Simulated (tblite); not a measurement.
## Geometry relaxation, with input and output: C4H9BGeO2 (part 1 of 4)

C4H9BGeO2, computed with GFN2-xTB geometry optimisation, gas phase (tblite 0.8.0).

It belongs to a series of runs on one base structure; here: GeH2 inserted into a C-O bond.

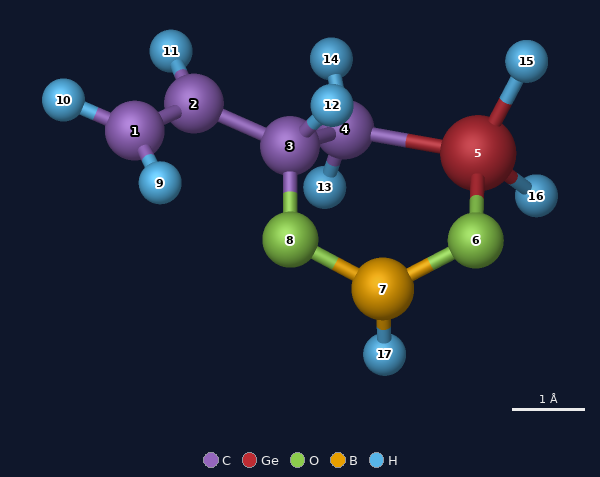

The input geometry (ball-and-stick view, seen at a tilt; atoms are numbered from 1 in the order of the input). Sticks mark near contacts.

### Key numbers

```csv
quantity,value
outcome,converged
total energy,−667.3046 eV
hardware,"1 CPU thread, shared host"
wall time,0.95 s
peak memory,0.16 GiB
```

### The input
```
{"job": {"kind": "relax", "xc": "GFN2-xTB", "basis": "xTB"}, "charge": 0, "multiplicity": 1}
C      2.808800     0.079100    -0.618100
C      1.860200    -0.491600     0.150900
C      0.494200     0.025800     0.029400
C     -0.563600    -0.846200     0.684900
Ge    -2.113600     0.309800     0.905300
O     -2.016300     1.495700    -0.445600
B     -1.185000     0.865500    -1.477500
O      0.182000     0.394200    -1.254900
H      2.523800     0.888800    -1.297500
H      3.828300    -0.278300    -0.543800
H      2.108500    -1.305500     0.847000
H      0.485100     0.982300     0.628800
H     -0.881300    -1.616300    -0.052200
H     -0.227100    -1.323000     1.615000
H     -2.028300     1.108100     2.237000
H     -3.460400    -0.435000     0.787400
H     -1.822200     0.158900    -2.205900
```

The first line tells a small driver script what to run in tblite; the rest is the geometry in Å.

Launched with:
```bash
OMP_NUM_THREADS=1 python <driver script> task.json out
```

### Log
```
step      E/eV     max force
  0    -665.65282    3.428
  1    -666.07857    1.732
  2    -666.28044    1.521
  3    -666.39895    1.186
  4    -666.54893    1.087
  5    -666.61595    0.742
  6    -666.67945    0.594
  7    -666.73408    0.672
  8    -666.80698    0.784
  9    -666.86994    0.764
 10    -666.92369    0.579
 11    -666.96332    0.419
 12    -667.00457    0.430
 13    -667.04604    0.483
 14    -667.08003    0.519
 15    -667.10437    0.405
 16    -667.12288    0.322
 17    -667.13946    0.324
 18    -667.15419    0.389
 19    -667.16759    0.442
 20    -667.17934    0.262
 21    -667.19182    0.211
 22    -667.19783    0.219
 23    -667.20664    0.207
 24    -667.21078    0.156
 25    -667.21364    0.114
 26    -667.21604    0.140
 27    -667.21896    0.181
 28    -667.22182    0.153
 29    -667.22392    0.088
 30    -667.22516    0.085
 31    -667.22612    0.109
 32    -667.22717    0.119
 33    -667.22822    0.097
 34    -667.22919    0.072
 35    -667.23010    0.068
 36    -667.23114    0.094
 37    -667.23240    0.118
 38    -667.23372    0.095
 39    -667.23488    0.097
 40    -667.23595    0.088
 41    -667.23711    0.097
 42    -667.23834    0.105
 43    -667.23944    0.081
 44    -667.24037    0.079
 45    -667.24122    0.076
 46    -667.24211    0.090
 47    -667.24284    0.061
 48    -667.24330    0.046
 49    -667.24366    0.061
 50    -667.24415    0.092
 51    -667.24479    0.099
 52    -667.24544    0.065
 53    -667.24594    0.044
 54    -667.24632    0.051
 55    -667.24673    0.077
 56    -667.24719    0.076
 57    -667.24764    0.051
 58    -667.24813    0.050
 59    -667.24877    0.075
 60    -667.24967    0.115
 61    -667.25069    0.113
 62    -667.25153    0.063
 63    -667.25212    0.053
 64    -667.25272    0.068
 65    -667.25358    0.109
 66    -667.25452    0.114
 67    -667.25522    0.075
 68    -667.25565    0.054
 69    -667.25607    0.064
 70    -667.25669    0.085
 71    -667.25756    0.106
 72    -667.25850    0.083
 73    -667.25935    0.077
 74    -667.26019    0.098
 75    -667.26135    0.141
 76    -667.26363    0.176
 77    -667.26563    0.131
 78    -667.26653    0.106
 79    -667.26738    0.080
 80    -667.26809    0.064
 81    -667.26890    0.078
 82    -667.26946    0.094
 83    -667.27049    0.061
 84    -667.27147    0.071
 85    -667.27262    0.106
 86    -667.27383    0.109
 87    -667.27512    0.084
 88    -667.27583    0.146
 89    -667.27699    0.200
 90    -667.27801    0.100
 91    -667.27946    0.072
 92    -667.28122    0.089
 93    -667.28329    0.142
 94    -667.28501    0.122
 95    -667.28668    0.105
 96    -667.28808    0.167
 97    -667.28980    0.178
 98    -667.29137    0.102
 99    -667.29337    0.160
100    -667.29398    0.105
101    -667.29486    0.069
102    -667.29627    0.085
103    -667.29680    0.093
104    -667.29751    0.073
105    -667.29838    0.057
106    -667.29888    0.061
107    -667.29973    0.061
108    -667.30034    0.078
109    -667.30095    0.076
110    -667.30148    0.074
111    -667.30201    0.058
112    -667.30235    0.034
113    -667.30252    0.060
114    -667.30269    0.033
115    -667.30287    0.038
116    -667.30327    0.039
117    -667.30346    0.035
118    -667.30371    0.038
119    -667.30382    0.037
120    -667.30391    0.033
121    -667.30401    0.027
122    -667.30414    0.026
123    -667.30427    0.024
124    -667.30437    0.024
125    -667.30444    0.017
126    -667.30448    0.015
127    -667.30452    0.011
128    -667.30456    0.014
129    -667.30458    0.013
130    -667.30461    0.008
```

### Trajectory as extended XYZ (Å, eV, eV/Å), 48 of the 131 frames kept, from step=0 to step=130
```
17
Properties=species:S:1:pos:R:3:forces:R:3 step=0 energy=-665.65282
C     2.8088    0.0791   -0.6181   -0.6790  -0.6890   0.8160
C     1.8602   -0.4916    0.1509    2.2250   0.1280  -1.1150
C     0.4942    0.0258    0.0294   -0.2780   1.4400   1.9350
C    -0.5636   -0.8462    0.6849   -0.5290  -0.9810  -0.6060
Ge   -2.1136    0.3098    0.9053   -0.8250   0.6090   0.7220
O    -2.0163    1.4957   -0.4456    1.9210  -1.5590  -1.1310
B    -1.1850    0.8655   -1.4775    0.0490  -1.2530   2.0150
O     0.1820    0.3942   -1.2549   -3.0230   0.6120  -1.4970
H     2.5238    0.8888   -1.2975    0.4160  -0.5390   0.3400
H     3.8283   -0.2783   -0.5438   -0.1500   0.3240  -0.2640
H     2.1085   -1.3055    0.8470   -0.3540   0.5120  -0.3890
H     0.4851    0.9823    0.6288    0.1470  -0.1530   0.1870
H    -0.8813   -1.6163   -0.0522    0.4330   0.0250   0.4880
H    -0.2271   -1.3230    1.6150    0.0260   0.1650  -0.4270
H    -2.0283    1.1081    2.2370   -0.1440  -0.0250  -0.5080
H    -3.4604   -0.4350    0.7874    0.2060   0.3000  -0.0070
H    -1.8222    0.1589   -2.2059    0.5590   1.0850  -0.5570
17
Properties=species:S:1:pos:R:3:forces:R:3 step=3 energy=-666.39895
C     2.8189    0.0693   -0.6124    0.1860  -0.0140  -0.0890
C     1.8880   -0.4882    0.1248   -0.5290   0.0900   0.0280
C     0.4876    0.0660    0.0715   -0.2220  -0.0100  -0.2940
C    -0.5822   -0.8615    0.6741   -0.0600   0.3350   0.1250
Ge   -2.1461    0.3315    0.9326    0.0710  -0.1750   0.0330
O    -1.9379    1.4240   -0.4654   -0.1960  -0.2450   0.9700
B    -1.1990    0.7924   -1.4131   -0.4110  -0.6270  -0.3620
O     0.0743    0.4021   -1.2696    0.5740  -0.6870   0.7780
H     2.5450    0.8632   -1.2818    0.1960   0.0470  -0.1200
H     3.8301   -0.2639   -0.5597    0.3960   0.0020  -0.1710
H     2.0938   -1.2864    0.8307   -0.1570   0.1260  -0.1530
H     0.4923    0.9946    0.6497    0.0650   0.2900   0.2870
H    -0.8608   -1.6301   -0.0426    0.2270  -0.1950  -0.0320
H    -0.2259   -1.3180    1.5944    0.0490  -0.0540  -0.0370
H    -2.0369    1.1130    2.2141   -0.1250   0.2900  -0.0600
H    -3.4539   -0.4173    0.7870   -0.1230   0.2110  -0.0110
H    -1.7944    0.2211   -2.2443    0.0570   0.6140  -0.8920
17
Properties=species:S:1:pos:R:3:forces:R:3 step=6 energy=-666.67945
C     2.8370    0.0577   -0.6152   -0.0780   0.0900  -0.1140
C     1.8641   -0.4676    0.1056    0.3360   0.0180   0.1560
C     0.4659    0.0876    0.0924    0.0790  -0.0770   0.1630
C    -0.5945   -0.8509    0.6897    0.2650  -0.3260   0.2130
Ge   -2.1573    0.3099    0.9697    0.0560  -0.3920   0.3610
O    -1.9125    1.3440   -0.3932   -0.3340  -0.1360  -0.4720
B    -1.2376    0.6892   -1.3946    0.0720   0.4350  -0.2910
O     0.0468    0.3313   -1.2267   -0.1040  -0.1490  -0.3670
H     2.5857    0.8559   -1.2901    0.1440   0.1110  -0.1330
H     3.8703   -0.2567   -0.5886   -0.2420  -0.1030   0.0330
H     2.0625   -1.2641    0.8061   -0.0880  -0.0960   0.0500
H     0.5017    1.0306    0.6913   -0.1240  -0.1790  -0.2150
H    -0.8179   -1.6510   -0.0341    0.1070   0.2450   0.1430
H    -0.2180   -1.3218    1.5828    0.1290  -0.1640   0.3980
H    -2.0594    1.1570    2.1953   -0.0920   0.2410   0.1030
H    -3.4721   -0.3812    0.7862   -0.2800   0.0060   0.0540
H    -1.7715    0.3418   -2.3864    0.1540   0.4760  -0.0810
17
Properties=species:S:1:pos:R:3:forces:R:3 step=8 energy=-666.80698
C     2.8413    0.0613   -0.6286   -0.2830  -0.0350   0.1610
C     1.8718   -0.4559    0.1139    0.2670   0.3270  -0.2480
C     0.4631    0.0859    0.1148    0.0970  -0.3180  -0.6080
C    -0.5746   -0.8718    0.7205    0.3040   0.1240   0.3290
Ge   -2.1529    0.2611    1.0158   -0.1830   0.2210  -0.0400
O    -1.9414    1.2962   -0.3924   -0.0920  -0.5040  -0.4620
B    -1.2418    0.6865   -1.4108   -0.0770   0.3510  -0.3900
O     0.0344    0.2793   -1.2371   -0.2470   0.1440   0.3460
H     2.6172    0.8666   -1.3095    0.0310   0.0000   0.0040
H     3.8709   -0.2645   -0.5992   -0.2210  -0.1310   0.0310
H     2.0403   -1.2633    0.7994    0.1610  -0.2210   0.1680
H     0.4945    1.0321    0.6909   -0.1960  -0.0070  -0.2450
H    -0.7880   -1.6391   -0.0180   -0.0210  -0.1700  -0.0400
H    -0.2021   -1.3390    1.6144    0.2090  -0.2220   0.3880
H    -2.0789    1.2018    2.1973   -0.0680  -0.0140  -0.0490
H    -3.5078   -0.3634    0.7913   -0.0670  -0.0230   0.1670
H    -1.7531    0.4382   -2.4726    0.3860   0.4770   0.4880
17
Properties=species:S:1:pos:R:3:forces:R:3 step=11 energy=-666.96332
C     2.8376    0.0718   -0.6408    0.0780  -0.0130   0.0380
C     1.8870   -0.4372    0.1182   -0.3140  -0.1850  -0.1040
C     0.4644    0.0632    0.1012   -0.1520   0.0070   0.0780
C    -0.5276   -0.8959    0.7827   -0.1930   0.0370  -0.0300
Ge   -2.1618    0.2283    1.0560    0.0040   0.2330  -0.3450
O    -2.0000    1.1923   -0.4347   -0.3010  -0.1290   0.1160
B    -1.2398    0.7225   -1.4529    0.0860  -0.1730   0.2030
O     0.0021    0.2364   -1.2322    0.1970   0.1380  -0.0030
H     2.6538    0.8798   -1.3315   -0.1160  -0.0530   0.0880
H     3.8488   -0.2896   -0.6068    0.0780  -0.0980   0.0160
H     2.0351   -1.2713    0.7980    0.2620   0.1720  -0.1190
H     0.4642    1.0248    0.6538   -0.0920   0.0580  -0.2140
H    -0.7552   -1.6382    0.0121   -0.0630  -0.2320   0.3100
H    -0.1590   -1.3784    1.6874    0.1290   0.1010  -0.1500
H    -2.1092    1.2504    2.1929   -0.0320  -0.1410  -0.1700
H    -3.5534   -0.3467    0.8201    0.1620  -0.0430   0.2510
H    -1.6940    0.5998   -2.5333    0.2670   0.3210   0.0350
17
Properties=species:S:1:pos:R:3:forces:R:3 step=14 energy=-667.08003
C     2.8371    0.0723   -0.6398   -0.0350  -0.0830  -0.0940
C     1.8675   -0.4415    0.0944    0.1260  -0.0850   0.1000
C     0.4433    0.0439    0.0983    0.0100   0.0880   0.2180
C    -0.5197   -0.9080    0.8321   -0.1930  -0.0240  -0.1840
Ge   -2.1758    0.2340    1.0465    0.1080  -0.4500   0.2350
O    -2.0873    1.0710   -0.4723   -0.0950   0.2620  -0.2470
B    -1.2354    0.7204   -1.4595    0.0010   0.0280   0.0190
O    -0.0090    0.2254   -1.2270    0.1340  -0.0150  -0.2590
H     2.6683    0.8788   -1.3329   -0.0840   0.0080   0.0210
H     3.8382   -0.3261   -0.6113   -0.0300   0.0220   0.0500
H     2.0734   -1.2540    0.7792    0.0100  -0.0200  -0.0270
H     0.4227    1.0333    0.5914    0.0620   0.0460   0.1200
H    -0.7386   -1.6841    0.0907   -0.1450  -0.1400   0.2460
H    -0.1002   -1.3906    1.7240   -0.0890   0.3970  -0.2310
H    -2.1410    1.2695    2.1560    0.0600   0.0230  -0.0790
H    -3.5650   -0.3407    0.8916    0.0420  -0.1710   0.2150
H    -1.5853    0.8085   -2.5712    0.1180   0.1130  -0.1030
17
Properties=species:S:1:pos:R:3:forces:R:3 step=17 energy=-667.13946
C     2.8305    0.0618   -0.6475   -0.0660  -0.0240  -0.0170
C     1.8641   -0.4505    0.0924    0.0180   0.1130   0.0740
C     0.4355    0.0409    0.1024    0.0560  -0.0310  -0.2970
C    -0.5361   -0.9073    0.8300    0.1740   0.0590  -0.0920
Ge   -2.1745    0.2024    1.0506   -0.1140   0.1180  -0.0870
O    -2.1362    1.0407   -0.5103    0.2030  -0.1520   0.1010
B    -1.2300    0.7271   -1.4637   -0.0300   0.1950  -0.2570
O     0.0022    0.2293   -1.2400   -0.1080   0.0620   0.1610
H     2.6583    0.8772   -1.3281   -0.0380  -0.0150  -0.0340
H     3.8299   -0.3407   -0.6064   -0.0330   0.0610  -0.0230
H     2.0990   -1.2532    0.7714   -0.1150  -0.1750   0.1030
H     0.4105    1.0418    0.5758    0.0760  -0.1010   0.1780
H    -0.7557   -1.7319    0.1536   -0.0870  -0.0920  -0.0900
H    -0.0830   -1.3440    1.7155   -0.0530   0.2180   0.1830
H    -2.1445    1.2723    2.1257    0.1090   0.0010  -0.0570
H    -3.5599   -0.3664    0.9569   -0.0590  -0.2440   0.1370
H    -1.5170    0.9127   -2.5880    0.0670   0.0070   0.0170
17
Properties=species:S:1:pos:R:3:forces:R:3 step=19 energy=-667.16759
C     2.8222    0.0528   -0.6560    0.0380   0.0580   0.0720
C     1.8674   -0.4502    0.1023   -0.1310  -0.0740  -0.0370
C     0.4367    0.0417    0.0889   -0.0470  -0.0800  -0.0100
C    -0.5367   -0.9040    0.8141    0.0840  -0.0770   0.0810
Ge   -2.1791    0.1834    1.0514   -0.0950   0.3290  -0.2790
O    -2.1444    1.0251   -0.5245    0.1200  -0.1900   0.1390
B    -1.2256    0.7453   -1.4777   -0.0210   0.1120  -0.0970
O     0.0020    0.2366   -1.2428    0.0200   0.1740  -0.0580
H     2.6473    0.8753   -1.3281   -0.0400  -0.0590  -0.0450
H     3.8227   -0.3408   -0.6045    0.0400   0.0460  -0.0730
H     2.1005   -1.2670    0.7749   -0.1720   0.0310  -0.0010
H     0.4141    1.0377    0.5880    0.0360  -0.2080   0.0410
H    -0.7753   -1.7643    0.1823    0.0990   0.0960  -0.0890
H    -0.0835   -1.2913    1.7184    0.0030   0.0630   0.2520
H    -2.1344    1.2743    2.1055    0.0870  -0.0190  -0.0520
H    -3.5604   -0.4042    1.0038   -0.0370  -0.1960   0.0690
H    -1.4806    0.9618   -2.6058    0.0150  -0.0050   0.0860
17
Properties=species:S:1:pos:R:3:forces:R:3 step=22 energy=-667.19783
C     2.8170    0.0518   -0.6526    0.0220   0.0070   0.0200
C     1.8610   -0.4581    0.1003   -0.0310  -0.1050  -0.1190
C     0.4332    0.0318    0.0783   -0.0340  -0.0100   0.1090
C    -0.5336   -0.9076    0.8158   -0.1550   0.0230   0.0940
Ge   -2.1899    0.1951    1.0267    0.0290  -0.1820   0.0760
O    -2.1453    0.9984   -0.5319   -0.0970   0.1150  -0.1590
B    -1.2181    0.7695   -1.4895    0.0670  -0.0600   0.0200
O     0.0055    0.2624   -1.2509    0.1230   0.0520  -0.0040
H     2.6342    0.8673   -1.3321   -0.0340  -0.0580  -0.0150
H     3.8196   -0.3373   -0.6095    0.0390   0.0460  -0.0330
H     2.0853   -1.2737    0.7779   -0.1300   0.0500  -0.0260
H     0.4183    1.0133    0.5973    0.0230  -0.0510   0.0550
H    -0.7769   -1.7770    0.1959    0.1760   0.0830   0.0440
H    -0.0831   -1.2498    1.7460   -0.0680   0.0160  -0.0070
H    -2.1188    1.2748    2.0863    0.0350   0.0520  -0.0460
H    -3.5614   -0.4504    1.0448    0.1000  -0.0330  -0.0070
H    -1.4539    1.0014   -2.6129   -0.0640   0.0560   0.0000
17
Properties=species:S:1:pos:R:3:forces:R:3 step=25 energy=-667.21364
C     2.8140    0.0483   -0.6503   -0.0390  -0.0560  -0.0510
C     1.8515   -0.4741    0.0862    0.0120   0.0050   0.0230
C     0.4279    0.0258    0.0798    0.0470   0.0540  -0.0140
C    -0.5460   -0.9039    0.8231    0.0960   0.0460  -0.0400
Ge   -2.1958    0.1834    1.0179    0.0040   0.0580  -0.0190
O    -2.1571    0.9889   -0.5540   -0.0470  -0.0450  -0.0310
B    -1.2074    0.7793   -1.4980   -0.0400   0.0280  -0.0100
O     0.0197    0.2854   -1.2517   -0.0680  -0.0010   0.0890
H     2.6194    0.8546   -1.3365   -0.0240  -0.0070  -0.0140
H     3.8223   -0.3289   -0.6166   -0.0180   0.0130   0.0150
H     2.0602   -1.2767    0.7777   -0.0100  -0.0830   0.0130
H     0.4254    0.9943    0.6152    0.0270   0.0770   0.0590
H    -0.7586   -1.7840    0.2148    0.0860  -0.0470   0.0260
H    -0.0928   -1.2127    1.7627   -0.0590  -0.0500   0.0110
H    -2.1030    1.2805    2.0622   -0.0060  -0.0040  -0.0680
H    -3.5488   -0.4903    1.0772    0.0510   0.0030  -0.0530
H    -1.4380    1.0421   -2.6196   -0.0120   0.0090   0.0640
```

Hardware: one thread of Arm Neoverse V1. The machine was shared with other jobs.
